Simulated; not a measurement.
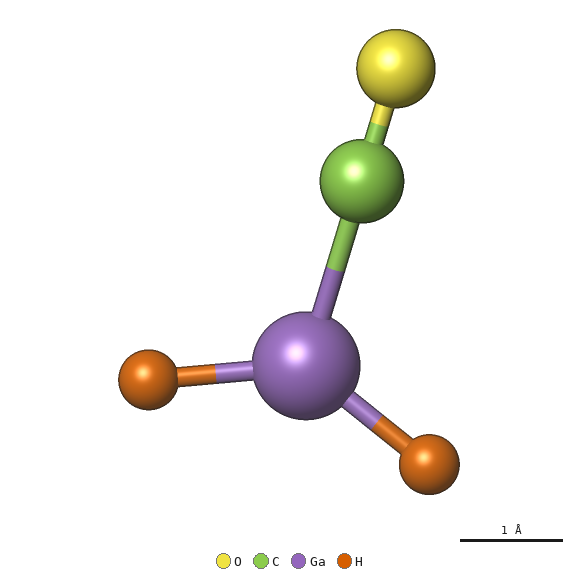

The picture comes from a calculation with the program.

A ball-and-stick model of a molecule. Every bond is drawn as one stick, whatever its order.

The species is neutral and a spin doublet.

> Count the atoms of each element.

CH2GaO, 5 atoms: 1 carbon, 2 hydrogen, 1 gallium and 1 oxygen.

> Count the bonded pairs by element.

2 Ga–H, 1 C–O, 1 C–Ga. Sticks follow a distance rule.

The run behind this (5 atoms in its input) took 22 s (wall time) on 2 threads of Arm Neoverse V1. The host was shared, so the time is rough. The program was a development build.
